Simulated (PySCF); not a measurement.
**C6H11P: excited-state calculation**

- system: C6H11P
- method: TDA B3LYP/ANO-RCC-VDZP, vertical, gas phase, core orbitals frozen in the response (PySCF 2.14.0)

The geometry comes from this level: GFN2-xTB. It belongs to a series of runs on one base structure; here: B3LYP/ANO-RCC-VDZP; 12 states, TDA; damp 0.2.

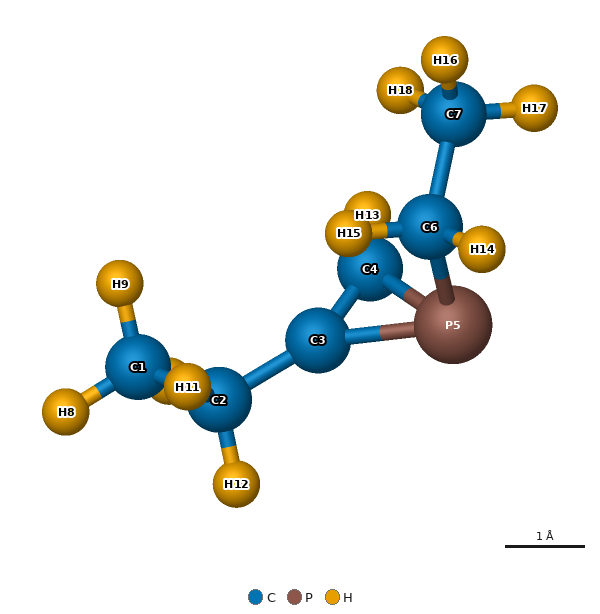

**Figure 1.** The structure as given in the input (ball-and-stick view, seen at a tilt; atoms are numbered from 1 in the order of the input).

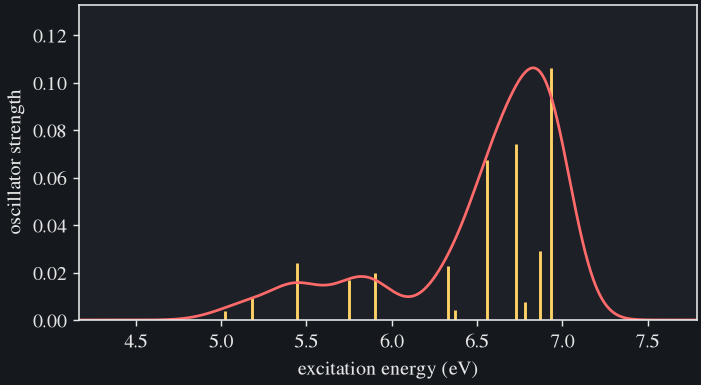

**Figure 2.** Computed excitations as sticks (degenerate states added up, dark ones marked on the axis), with a Gaussian envelope of 0.35 eV full width at half maximum, scaled to the tallest. Of the 12 states the lowest lies at 5.02 eV (f = 0.004); the strongest line is at 6.93 eV, or 179 nm (f = 0.106).

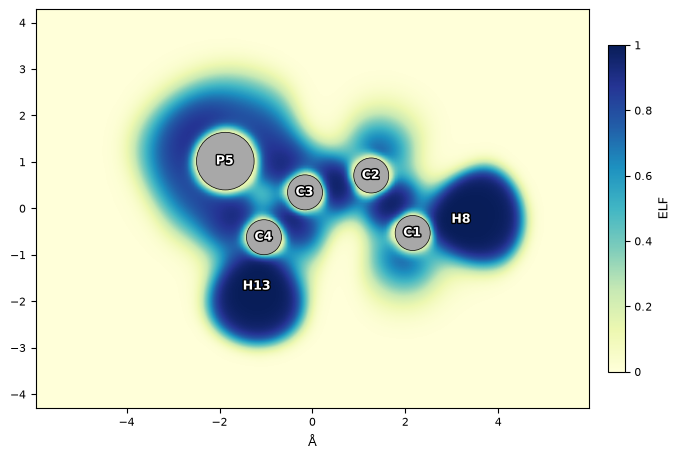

**Figure 3.** ELF on the plane of atoms C3, C4 and P5. Grey discs, where drawn, cover atomic cores. C–C (1.31 Å): the ELF peaks at about 0.90 between the atoms; a double or triple bond.

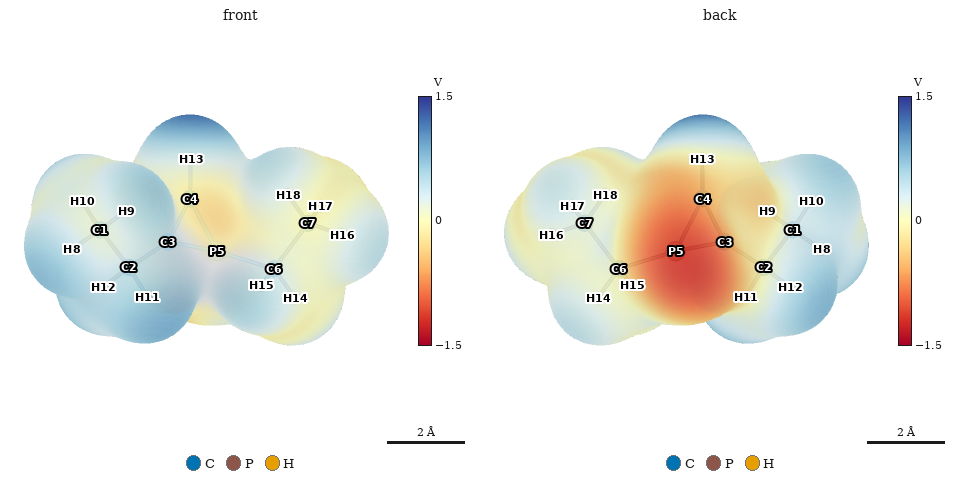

**Figure 4.** The molecular electrostatic potential painted on the density surface at 0.002 e/bohr³, seen at a tilt and from behind; red is negative and blue positive.

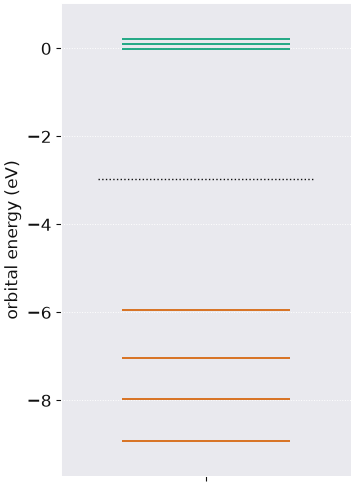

**Figure 5.** Orbital energies near the frontier; the dotted line parts filled from empty levels, and levels within 0.02 eV of each other stand side by side. Highest filled −5.94 eV, lowest empty −0.02 eV, 5.92 eV apart.

The input and output of the run follow.

Input:
```
{"job": {"kind": "uv", "xc": "B3LYP", "basis": "ANO-RCC-VDZP", "nstates": 12, "ntriplets": 5, "tda": true, "scf": {"damp": 0.2}}, "charge": 0, "multiplicity": 1}
C     -2.891065     0.589313    -0.050379
C     -1.887487    -0.264039     0.721260
C     -0.691598    -0.551713    -0.085428
C     -0.079483    -0.391423    -1.231268
P      0.916958    -1.450094    -0.108683
C      2.059515    -0.162533     0.675916
C      2.812972     0.643716    -0.372685
H     -3.768576     0.786099     0.561042
H     -2.443657     1.539378    -0.333576
H     -3.205004     0.075474    -0.955916
H     -1.583840     0.247110     1.640376
H     -2.344610    -1.212942     1.019229
H     -0.141871     0.035289    -2.207031
H      2.766452    -0.705480     1.308477
H      1.473329     0.498657     1.319889
H      3.508003     1.336878     0.098559
H      3.376032    -0.017424    -1.029021
H      2.115170     1.215770    -0.982418
```

The first line tells a small driver script what to run in PySCF; the rest is the geometry in Å.

Launch command:
```bash
OMP_NUM_THREADS=1 python <driver script> task.json out
```

The program's output:
```
damping 0.20 in the first 6 cycles
final grid: 138272 points
cycle   1  E = -576.3881531235  dE =  6.980e-01  |g| = 5.097e-01  |ddm| = 5.757e+00
cycle   2  E = -576.4124041581  dE = -2.425e-02  |g| = 4.176e-01  |ddm| = 1.063e+00
cycle   3  E = -576.4192184044  dE = -6.814e-03  |g| = 3.849e-01  |ddm| = 9.205e-01
cycle   4  E = -576.4193835188  dE = -1.651e-04  |g| = 3.779e-01  |ddm| = 9.028e-01
cycle   5  E = -576.4167885346  dE =  2.595e-03  |g| = 3.884e-01  |ddm| = 9.322e-01
cycle   6  E = -576.3425796314  dE =  7.421e-02  |g| = 6.292e-01  |ddm| = 1.262e+00
cycle   7  E = -576.1390698969  dE =  2.035e-01  |g| = 1.064e+00  |ddm| = 2.061e+00
cycle   8  E = -576.4548847089  dE = -3.158e-01  |g| = 1.425e-01  |ddm| = 1.302e+00
cycle   9  E = -576.4591656430  dE = -4.281e-03  |g| = 6.540e-02  |ddm| = 2.195e-01
cycle  10  E = -576.4602068982  dE = -1.041e-03  |g| = 1.717e-02  |ddm| = 7.956e-02
cycle  11  E = -576.4602877292  dE = -8.083e-05  |g| = 2.255e-03  |ddm| = 2.235e-02
cycle  12  E = -576.4602893312  dE = -1.602e-06  |g| = 6.156e-04  |ddm| = 4.091e-03
cycle  13  E = -576.4602894310  dE = -9.978e-08  |g| = 1.970e-04  |ddm| = 8.690e-04
cycle  14  E = -576.4602894417  dE = -1.069e-08  |g| = 3.842e-05  |ddm| = 2.704e-04
cycle  15  E = -576.4602894422  dE = -5.030e-10  |g| = 7.167e-06  |ddm| = 6.575e-05
converged SCF energy = -576.4602894422

Static polarisability (au): isotropic 90.113, principal 76.615 82.008 111.717

Singlet excitations
state   eV       nm        f      main configurations
  1   5.0217    246.9   0.00370   H->L+1 0.48, H->L 0.47
  2   5.1845    239.1   0.00924   H->L+1 0.48, H->L 0.45
  3   5.4427    227.8   0.02399   H->L+2 0.89
  4   5.7509    215.6   0.01669   H->L+3 0.47, H-1->L+1 0.34, H-1->L+2 0.08
  5   5.9040    210.0   0.01975   H->L+3 0.48, H-1->L+1 0.42
  6   6.3289    195.9   0.02263   H-1->L 0.79, H-1->L+2 0.17
  7   6.3723    194.6   0.00422   H->L+4 0.93
  8   6.5596    189.0   0.06720   H-1->L+2 0.48, H->L+5 0.25, H-1->L+1 0.14
  9   6.7288    184.3   0.07431   H->L+5 0.55, H->L+6 0.26, H-1->L+2 0.09
 10   6.7813    182.8   0.00773   H-1->L+3 0.62, H-2->L+1 0.10
 11   6.8711    180.4   0.02906   H->L+6 0.28, H-1->L+3 0.24, H-2->L 0.21
 12   6.9341    178.8   0.10619   H->L+6 0.31, H-2->L 0.21, H-2->L+2 0.13

Triplet excitations (Tamm-Dancoff, eV): 4.1186 4.4053 5.2308 5.2827 5.3330
```

Summary:

```csv
quantity,value
outcome,converged
total energy,−576.460289 hartree
HOMO,−5.94 eV
LUMO,−0.02 eV
dipole moment,1.94 D
mean polarisability,90.11 a.u.
lowest singlet excitation,5.02 eV
hardware,"1 CPU thread, shared host"
wall time,43 s
peak memory,0.8 GiB
```

Notes:

Settings noted for this run: B3LYP/ANO-RCC-VDZP; 12 states, TDA; damp 0.2.

Hardware used: one thread of Intel Xeon Platinum 8488C. The machine was shared with other jobs.
